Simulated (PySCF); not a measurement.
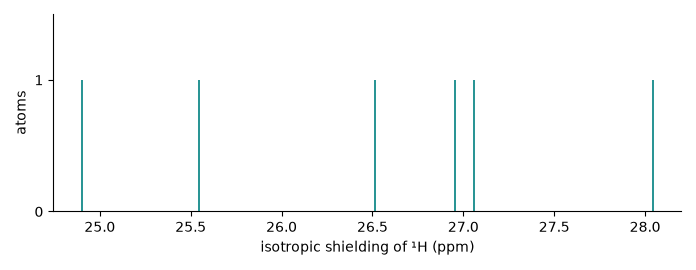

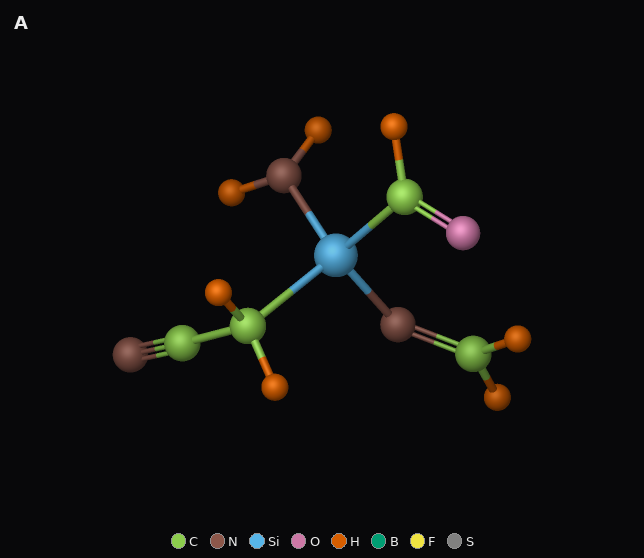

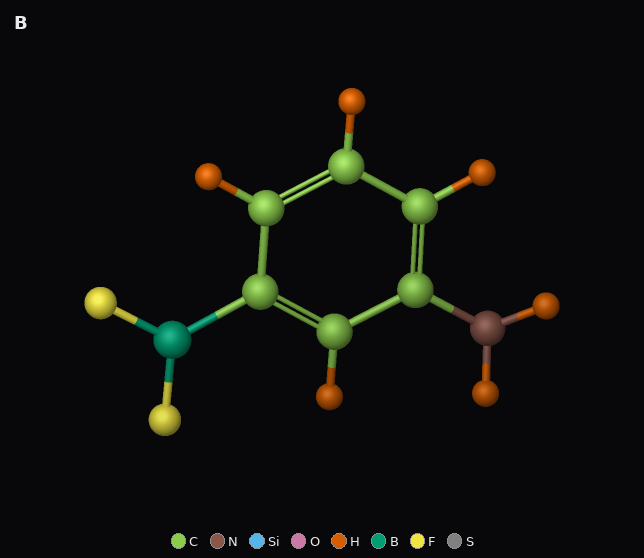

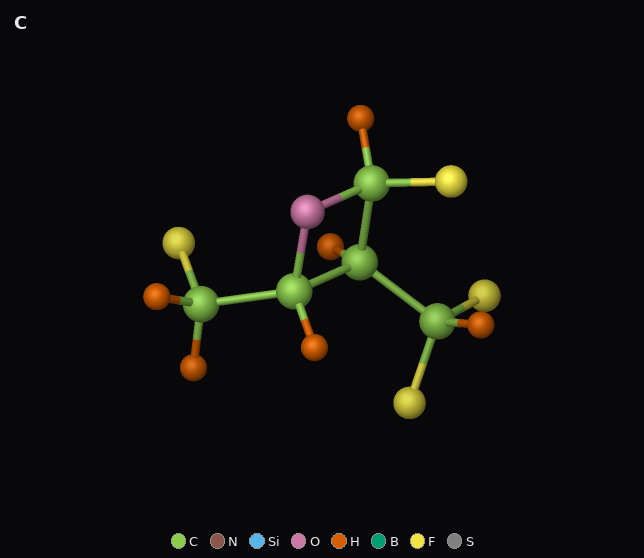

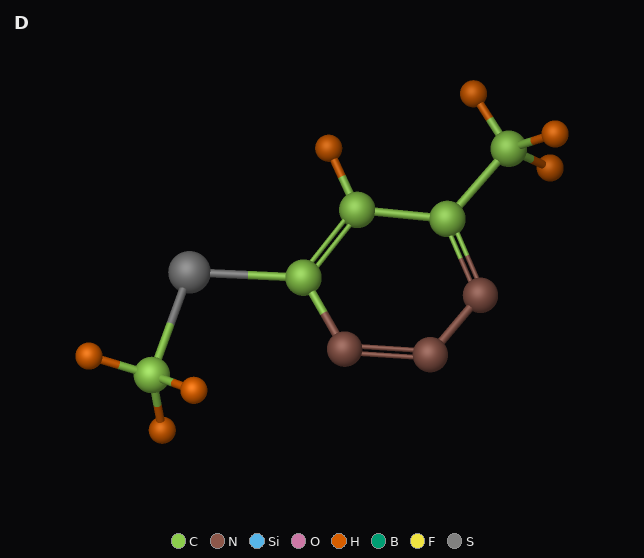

The sticks are computed shieldings of one of the molecules, for one fixed geometry (GFN2-xTB) with near-equal lines merged to their mean. Low shielding means a high chemical shift. Method: GIAO PBE0/pcSseg-1 NMR shielding, non-relativistic, gas phase (PySCF 2.14.0).

Question: Which molecule gives this pattern?

Answer: C, `FC[C@@H]1O[C@@H](F)[C@H]1C(F)F`. Its 6 H atoms give lines at 24.90, 25.54, 26.51, 26.96, 27.06, 28.04 ppm.

The geometry is semi-empirical. Around Si such bond lengths and angles can be off by a tenth of an ångström or more and by several degrees, and values that hang on the shape move with them.

Run times: 4 timed runs behind this (PBE0/pcSseg-1 NMR shielding; inputs of 16 atoms) took 56 to 71 s of wall time each, on one thread of Arm Neoverse N1. The hosts were shared with other jobs, which can slow a run.
